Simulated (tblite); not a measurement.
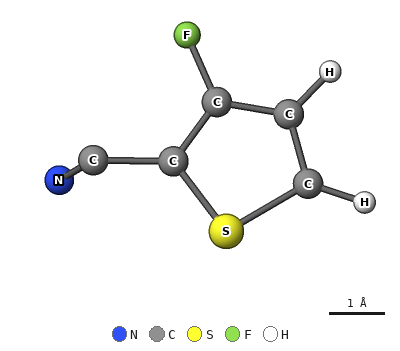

C₅H₂FNS (charge −1, multiplicity 2), before the relaxation. The picture is a ball-and-stick view, seen at a tilt.

Theory: tblite, GFN2-xTB geometry optimisation, gas phase.

```xyz
10

N     3.0823   -0.7184    0.8052
C     2.4027   -0.3300   -0.2590
C     0.9317   -0.3283   -0.2148
S    -0.0816   -1.5950   -0.5310
C    -1.5571   -0.6972   -0.2569
C    -1.1667    0.5687    0.0457
C     0.1636    0.7719    0.0696
F     0.7465    1.9929    0.3754
H    -2.6073   -1.0250   -0.3255
H    -1.9054    1.3651    0.2688
```

**What does the optimiser find from here?**

Over 47 geometry steps the energy falls by 52.4 kcal/mol. The atom that moves furthest after the best rigid fit is N1 (0.68 Å). Largest moves by element: N 0.68 Å, C 0.45 Å, S 0.21 Å, H 0.19 Å, F 0.13 Å. Among the contacts that change: N1–C2 1.321 → 1.169 Å, C3–S4 1.653 → 1.783 Å, C2–C3 1.472 → 1.362 Å, C3–C7 1.372 → 1.412 Å. Among the angles between lasting bonds that change: N1–C2–C3 119.4° → 179.8°, S4–C5–H9 129.9° → 118.9°, S4–C5–C6 105.7° → 111.8°.

The structure at the end:

```xyz
10

N     3.4275   -0.6398    0.2193
C     2.2702   -0.5069    0.1280
C     0.9222   -0.3473    0.0212
S    -0.1637   -1.7054   -0.3736
C    -1.5706   -0.6552   -0.3008
C    -1.2240    0.6459    0.0050
C     0.1329    0.8131    0.1800
F     0.6951    2.0285    0.4908
H    -2.5385   -1.0732   -0.4883
H    -1.9423    1.4450    0.0958
```

After the run, drawn alike:

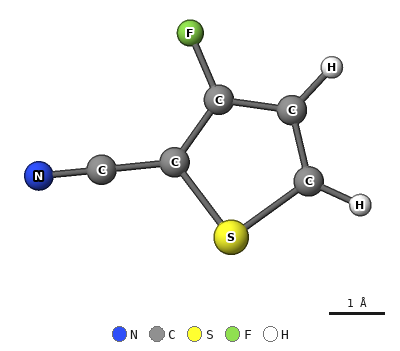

Timing: the GFN2-xTB geometry optimisation behind this (10 atoms in its input) took 0.2 s of wall time on one thread of Arm Neoverse V2, with a peak memory of 0.18 GiB. The host was shared with other jobs, which can slow a run.
